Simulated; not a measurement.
## GaH2ClO: geometry relaxation

GaH2ClO, SMILES [OH][GaH][Cl], computed with CCSD(T)/cc-pVDZ, RHF.

The geometry comes from this level: PBE0-D4/def2-TZVP. Figures and captions count atoms from 1; the log counts them from 0 in places.

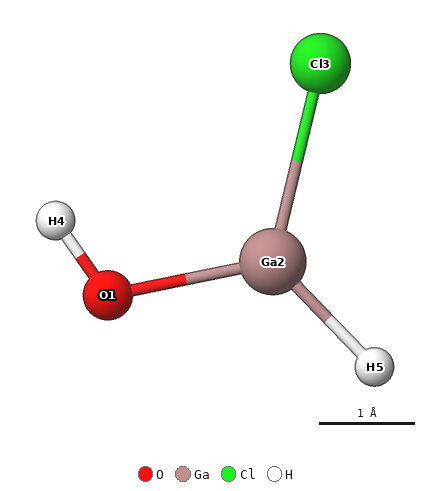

**Figure 1.** The starting structure (ball-and-stick view, seen on its broad side; atoms are numbered from 1 in the order of the input). Sticks mark near contacts. Bond lengths as drawn: Cl–Ga 2.14 Å, Ga–H 1.54 Å, Ga–O 1.77 Å and H–O 0.96 Å.

## Input file
```yaml
crystal:
  periodic: [false, false, false]
  atoms:
    - {symbol: O, position_ang: [-1.152400, 0.516000, -0.496900]}
    - {symbol: Ga, position_ang: [0.470000, 0.208100, 0.146200]}
    - {symbol: Cl, position_ang: [0.927500, -1.856600, 0.504600]}
    - {symbol: H, position_ang: [-1.672300, -0.281800, -0.622300]}
    - {symbol: H, position_ang: [1.477200, 1.340600, 0.426900]}
basis:
  gaussian: {orbitals: cc-pVDZ}
scf: {omitted_lower_state_checks: [cluster_reference]}
relax: {f_tol: 0.002}
correlation: {method: ccsd_t}
output: {orbitals: {seedname: orbitals}}
accuracy: high
```

Run as:
```bash
dft run input.yaml --threads 1 --pin off --max-ram 3480MiB --events-out events.jsonl --progress --plain --runs-dir runs
```

## The program's output
```
The last accepted step is kept in runs//last_step.txt (removed where the run ends without a failure and the disk answers)
Functional definition: HF
  name "HF"
  exchange = exact_x
  correlation = 0
these checks for a lower state are left out or cut short: cluster_reference
1533 factors; integrals over basis functions are off by at most 2.9e-9 eV
mean field evaluation 1: about -66905.3655 eV, gradient 3.6e1 eV
mean field evaluation 2: about -66905.4692 eV, gradient 3.7e1 eV
mean field evaluation 4: about -66908.3025 eV, gradient 2.2e0 eV
mean field evaluation 8: about -66908.3339 eV, gradient 1.2e-1 eV
mean field evaluation 16: about -66908.3340 eV, gradient 2.5e-7 eV
mean field -66908.33399270 eV, -2458.8359221340 hartree, gradient 1.1e-8 eV, S^2 0.000000; 0 other end points of the search recorded, 0 dependent functions left out
15 core orbitals not correlated: weight in the atoms' cores, before any rotation towards them, 1.000 or more for the frozen orbitals, at most 0.000 for the correlated occupied ones
reference -66908.33399270 eV, -2458.8359221340 hartree; 14, 14 occupied and 40, 40 virtual orbitals, 1533 factors
second order -11.09297789 eV of doubles, -0.00000000 eV of singles
cycle   1  -11.39634744 eV  change   -3.0e-1 eV  update   8.6e-2
cycle   2  -11.67064914 eV  change   -2.7e-1 eV  update   2.6e-2
cycle   3  -11.75415584 eV  change   -8.4e-2 eV  update   1.7e-2
cycle   4  -11.75176310 eV  change    2.4e-3 eV  update   4.5e-3
cycle   5  -11.74907065 eV  change    2.7e-3 eV  update   2.0e-3
cycle   6  -11.74938626 eV  change   -3.2e-4 eV  update   6.3e-4
cycle   7  -11.74922934 eV  change    1.6e-4 eV  update   2.0e-4
cycle   8  -11.74921572 eV  change    1.4e-5 eV  update   6.1e-5
cycle   9  -11.74923998 eV  change   -2.4e-5 eV  update   2.1e-5
cycle  10  -11.74923569 eV  change    4.3e-6 eV  update   8.2e-6
cycle  11  -11.74923752 eV  change   -1.8e-6 eV  update   2.9e-6
cycle  12  -11.74923985 eV  change   -2.3e-6 eV  update   9.6e-7
cycle  13  -11.74923996 eV  change   -1.0e-7 eV  update   3.4e-7
cycle  14  -11.74924013 eV  change   -1.7e-7 eV  update   1.1e-7
cycle  15  -11.74924003 eV  change    1.0e-7 eV  update   4.2e-8
cycle  16  -11.74924003 eV  change    3.0e-9 eV  update   2.5e-8
cycle  17  -11.74923925 eV  change    7.8e-7 eV  update   1.2e-7
cycle  18  -11.74923923 eV  change    2.3e-8 eV  update   3.2e-8
cycle  19  -11.74923920 eV  change    2.9e-8 eV  update   1.1e-8
cycle  20  -11.74923920 eV  change   4.6e-11 eV  update   3.4e-9
perturbative correction -0.27711415 eV, -0.0101837573 hartree
the calculation of the forces begins
relax step   1: F+E_penalty+E_count = -66920.36034605 eV  Δ(F+E_penalty+E_count) = +0.000e0 eV  max|allowed force component| = 5.363e-1 eV/Å  Δτ_max = 0.0000 Å  (69 SCF iters, accepted)
these checks for a lower state are left out or cut short: starts, cluster_reference, orbital_swaps, neighbouring_geometries, increment
1533 factors; integrals over basis functions are off by at most 3.0e-9 eV
mean field evaluation 32: about -66908.3296 eV, gradient 1.0e-8 eV
mean field -66908.32955095 eV, -2458.8357589028 hartree, gradient 2.7e-8 eV, S^2 0.000000; 0 other end points of the search recorded, 0 dependent functions left out
[... from here on the field's lines of each further geometry are left out, up to the last ...]
relax step   2: F+E_penalty+E_count = -66920.37589951 eV  Δ(F+E_penalty+E_count) = -1.555e-2 eV  max|allowed force component| = 2.046e-1 eV/Å  Δτ_max = 0.0469 Å  (69 SCF iters, accepted)
relax step   3: F+E_penalty+E_count = -66920.37720526 eV  Δ(F+E_penalty+E_count) = -1.306e-3 eV  max|allowed force component| = 3.331e-2 eV/Å  Δτ_max = 0.0069 Å  (54 SCF iters, accepted)
relax step   4: F+E_penalty+E_count = -66920.37726402 eV  Δ(F+E_penalty+E_count) = -5.876e-5 eV  max|allowed force component| = 1.101e-2 eV/Å  Δτ_max = 0.0020 Å  (52 SCF iters, accepted)
relax step   5: F+E_penalty+E_count = -66920.37729694 eV  Δ(F+E_penalty+E_count) = -3.293e-5 eV  max|allowed force component| = 5.318e-3 eV/Å  Δτ_max = 0.0061 Å  (52 SCF iters, accepted)
relax step   6: F+E_penalty+E_count = -66920.37730047 eV  Δ(F+E_penalty+E_count) = -3.527e-6 eV  max|allowed force component| = 2.182e-3 eV/Å  Δτ_max = 0.0015 Å  (52 SCF iters, accepted)
15 core orbitals not correlated: weight in the atoms' cores, before any rotation towards them, 1.000 or more for the frozen orbitals, at most 0.000 for the correlated occupied ones
reference -66908.32123798 eV, -2458.8354534068 hartree; 14, 14 occupied and 40, 40 virtual orbitals, 1533 factors
second order -11.11817411 eV of doubles, -0.00000000 eV of singles
cycle   1  -11.41309237 eV  change   -2.9e-1 eV  update   8.8e-2
cycle   2  -11.69185075 eV  change   -2.8e-1 eV  update   2.7e-2
cycle   3  -11.77904133 eV  change   -8.7e-2 eV  update   1.7e-2
cycle   4  -11.77674107 eV  change    2.3e-3 eV  update   4.8e-3
cycle   5  -11.77385357 eV  change    2.9e-3 eV  update   2.1e-3
cycle   6  -11.77420084 eV  change   -3.5e-4 eV  update   6.7e-4
cycle   7  -11.77403460 eV  change    1.7e-4 eV  update   2.2e-4
cycle   8  -11.77401657 eV  change    1.8e-5 eV  update   6.6e-5
cycle   9  -11.77404344 eV  change   -2.7e-5 eV  update   2.3e-5
cycle  10  -11.77403868 eV  change    4.8e-6 eV  update   9.1e-6
cycle  11  -11.77404051 eV  change   -1.8e-6 eV  update   3.2e-6
cycle  12  -11.77404321 eV  change   -2.7e-6 eV  update   1.1e-6
cycle  13  -11.77404336 eV  change   -1.4e-7 eV  update   3.8e-7
cycle  14  -11.77404355 eV  change   -1.9e-7 eV  update   1.2e-7
cycle  15  -11.77404348 eV  change    7.3e-8 eV  update   4.7e-8
cycle  16  -11.77404345 eV  change    2.1e-8 eV  update   2.7e-8
cycle  17  -11.77404226 eV  change    1.2e-6 eV  update   1.2e-7
cycle  18  -11.77404219 eV  change    6.8e-8 eV  update   3.2e-8
cycle  19  -11.77404214 eV  change    5.2e-8 eV  update   1.2e-8
cycle  20  -11.77404213 eV  change    8.8e-9 eV  update   3.3e-9
cycle  21  -11.77404213 eV  change   5.4e-10 eV  update   1.2e-9
perturbative correction -0.28202065 eV, -0.0103640678 hartree
the calculation of the forces begins
relax step   7: F+E_penalty+E_count = -66920.37730076 eV  Δ(F+E_penalty+E_count) = -2.904e-7 eV  max|allowed force component| = 1.106e-4 eV/Å  Δτ_max = 0.0001 Å  (45 SCF iters, accepted)
these checks for a lower state are left out or cut short: cluster_reference
1533 factors; integrals over basis functions are off by at most 3.0e-9 eV
mean field evaluation 96: about -66905.3003 eV, gradient 3.7e1 eV
mean field -66908.32123798 eV, -2458.8354534068 hartree, gradient 4.3e-8 eV, S^2 0.000000; 1 other end points of the search recorded, 0 dependent functions left out
15 core orbitals not correlated: weight in the atoms' cores, before any rotation towards them, 1.000 or more for the frozen orbitals, at most 0.000 for the correlated occupied ones
reference -66908.32123798 eV, -2458.8354534068 hartree; 14, 14 occupied and 40, 40 virtual orbitals, 1533 factors
second order -11.11817411 eV of doubles, -0.00000000 eV of singles
cycle   1  -11.41309237 eV  change   -2.9e-1 eV  update   8.8e-2
cycle   2  -11.69185075 eV  change   -2.8e-1 eV  update   2.7e-2
cycle   3  -11.77904133 eV  change   -8.7e-2 eV  update   1.7e-2
cycle   4  -11.77674107 eV  change    2.3e-3 eV  update   4.8e-3
cycle   5  -11.77385357 eV  change    2.9e-3 eV  update   2.1e-3
cycle   6  -11.77420084 eV  change   -3.5e-4 eV  update   6.7e-4
cycle   7  -11.77403460 eV  change    1.7e-4 eV  update   2.2e-4
cycle   8  -11.77401656 eV  change    1.8e-5 eV  update   6.6e-5
cycle   9  -11.77404344 eV  change   -2.7e-5 eV  update   2.3e-5
cycle  10  -11.77403864 eV  change    4.8e-6 eV  update   9.1e-6
cycle  11  -11.77404050 eV  change   -1.9e-6 eV  update   3.2e-6
cycle  12  -11.77404323 eV  change   -2.7e-6 eV  update   1.1e-6
cycle  13  -11.77404338 eV  change   -1.5e-7 eV  update   3.8e-7
cycle  14  -11.77404356 eV  change   -1.9e-7 eV  update   1.2e-7
cycle  15  -11.77404348 eV  change    8.5e-8 eV  update   4.7e-8
cycle  16  -11.77404344 eV  change    3.6e-8 eV  update   2.6e-8
cycle  17  -11.77404226 eV  change    1.2e-6 eV  update   1.2e-7
cycle  18  -11.77404219 eV  change    7.2e-8 eV  update   3.1e-8
cycle  19  -11.77404214 eV  change    5.0e-8 eV  update   1.1e-8
cycle  20  -11.77404213 eV  change    7.9e-9 eV  update   3.3e-9
cycle  21  -11.77404213 eV  change   7.1e-10 eV  update   1.2e-9
```

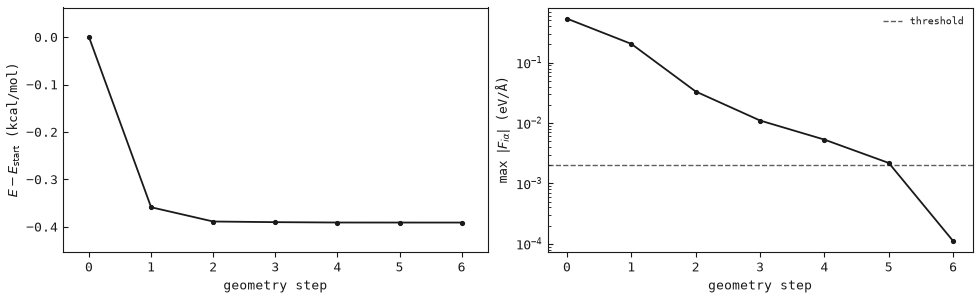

**Figure 2.** Progress of the relaxation, step by step (the first geometry is step 0 here and step 1 in the log).

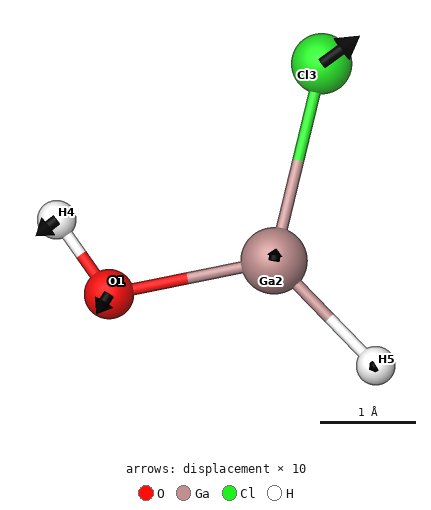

**Figure 3.** The starting structure with the displacements as black arrows, magnified 10 times (ball-and-stick view, seen on its broad side). The two geometries are laid on each other by the best rigid fit. Over 6 geometry steps the energy falls by 0.39 kcal/mol. Largest force component: 0.54 eV/Å at the start, 0.00011 eV/Å at the end. The atom that moves furthest after the best rigid fit is Cl3 (0.050 Å). By element the largest moves are Cl 0.050 Å, H 0.028 Å, O 0.025 Å, Ga 0.014 Å. Among the contacts that change: Ga2–Cl3 2.145 → 2.170 Å, O1–Ga2 1.772 → 1.795 Å, O1–H4 0.960 → 0.969 Å, Ga2–H5 1.541 → 1.548 Å. (Atoms are counted from 1 in the order of the input.)

```
perturbative correction -0.28202065 eV, -0.0103640678 hartree
the calculation of the forces begins
Total energy: -66920.37730076 eV, -2459.2785055420 hartree
Atom 0 at    -1.164848     0.537189    -0.503334 Å, force     0.000007     0.000004    -0.000006 eV/Å
Atom 1 at     0.472046     0.194762     0.148189 Å, force     0.000111     0.000094     0.000035 eV/Å
Atom 2 at     0.965070    -1.885425     0.521482 Å, force    -0.000014    -0.000001    -0.000007 eV/Å
Atom 3 at    -1.693135    -0.264680    -0.631908 Å, force    -0.000034    -0.000022    -0.000004 eV/Å
Atom 4 at     1.470868     1.344454     0.424072 Å, force    -0.000070    -0.000075    -0.000018 eV/Å
Dipole moment:    -0.047527     0.080674    -0.025255 e Å
Checks for a lower state left out: cluster_reference
```

## Trajectory as extended XYZ (Å, eV, eV/Å), 7 frames, from step=1 to step=7
```
5
Properties=species:S:1:pos:R:3:forces:R:3 step=1 energy=-66920.36035
O    -1.1524    0.5160   -0.4969   -0.3167   0.5363  -0.1681
Ga    0.4700    0.2081    0.1462    0.3468   0.1573   0.1174
Cl    0.9275   -1.8566    0.5046    0.1478  -0.4387   0.0954
H    -1.6723   -0.2818   -0.6223   -0.2172  -0.3416  -0.0519
H     1.4772    1.3406    0.4269    0.0394   0.0867   0.0071
5
Properties=species:S:1:pos:R:3:forces:R:3 step=2 energy=-66920.37590
O    -1.1595    0.5331   -0.5007   -0.1744   0.1344  -0.0787
Ga    0.4690    0.1962    0.1468    0.2046  -0.0471   0.0824
Cl    0.9631   -1.8826    0.5205    0.0089  -0.0264   0.0055
H    -1.6916   -0.2633   -0.6317   -0.0510  -0.0799  -0.0119
H     1.4690    1.3428    0.4235    0.0119   0.0190   0.0027
5
Properties=species:S:1:pos:R:3:forces:R:3 step=3 energy=-66920.37720
O    -1.1636    0.5357   -0.5033   -0.0333   0.0256  -0.0137
Ga    0.4717    0.1943    0.1483    0.0317  -0.0267   0.0129
Cl    0.9688   -1.8857    0.5228   -0.0046   0.0112  -0.0022
H    -1.6979   -0.2616   -0.6335    0.0096  -0.0115   0.0040
H     1.4709    1.3436    0.4243   -0.0034   0.0015  -0.0010
5
Properties=species:S:1:pos:R:3:forces:R:3 step=4 energy=-66920.37726
O    -1.1646    0.5366   -0.5018   -0.0069   0.0110  -0.0065
Ga    0.4725    0.1937    0.1480    0.0011  -0.0092   0.0047
Cl    0.9680   -1.8859    0.5229   -0.0018   0.0040  -0.0023
H    -1.6964   -0.2622   -0.6344    0.0081  -0.0060   0.0051
H     1.4705    1.3441    0.4237   -0.0005   0.0002  -0.0010
5
Properties=species:S:1:pos:R:3:forces:R:3 step=5 energy=-66920.37730
O    -1.1649    0.5371   -0.5034   -0.0026  -0.0041  -0.0005
Ga    0.4721    0.1954    0.1482    0.0013  -0.0046   0.0006
Cl    0.9638   -1.8855    0.5210    0.0004   0.0050  -0.0002
H    -1.6923   -0.2656   -0.6315    0.0022   0.0053   0.0003
H     1.4713    1.3450    0.4242   -0.0012  -0.0017  -0.0002
5
Properties=species:S:1:pos:R:3:forces:R:3 step=6 energy=-66920.37730
O    -1.1649    0.5373   -0.5033   -0.0001  -0.0003  -0.0002
Ga    0.4719    0.1947    0.1481    0.0022   0.0020   0.0010
Cl    0.9651   -1.8854    0.5215   -0.0002  -0.0006  -0.0001
H    -1.6930   -0.2647   -0.6319   -0.0011  -0.0003  -0.0003
H     1.4709    1.3444    0.4241   -0.0008  -0.0008  -0.0003
5
Properties=species:S:1:pos:R:3:forces:R:3 step=7 energy=-66920.37730
O    -1.1648    0.5372   -0.5033    0.0000   0.0000   0.0000
Ga    0.4720    0.1948    0.1482    0.0001   0.0001   0.0000
Cl    0.9651   -1.8854    0.5215    0.0000   0.0000   0.0000
H    -1.6931   -0.2647   -0.6319    0.0000   0.0000   0.0000
H     1.4709    1.3445    0.4241   -0.0001  -0.0001   0.0000
```

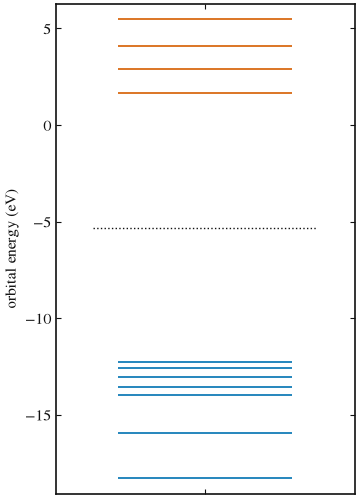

**Figure 4.** Orbital energies near the frontier (SCF reference); the dotted line parts filled from empty levels, and levels within 0.02 eV of each other stand side by side. Highest filled −12.28 eV, lowest empty 1.66 eV, 13.94 eV apart.

## Summary

```tsv
quantity	value
outcome	converged
total energy	−2459.278506 hartree
SCF energy	−2458.835453 hartree
MP2 energy	−2459.244039 hartree
CCSD energy	−2459.268141 hartree
correlation energy	−0.443052 hartree
(T) correction	−0.010364 hartree
basis functions	69
largest force	0.000 eV/Å
T1 diagnostic	0.013
SCF solution under orbital rotations	stable
HOMO of the SCF reference	−12.28 eV
LUMO of the SCF reference	1.66 eV
hardware	1 thread of Arm Neoverse V1, 112 GiB of memory available, shared host
wall time	4.6 min
peak memory	0.38 GiB
```
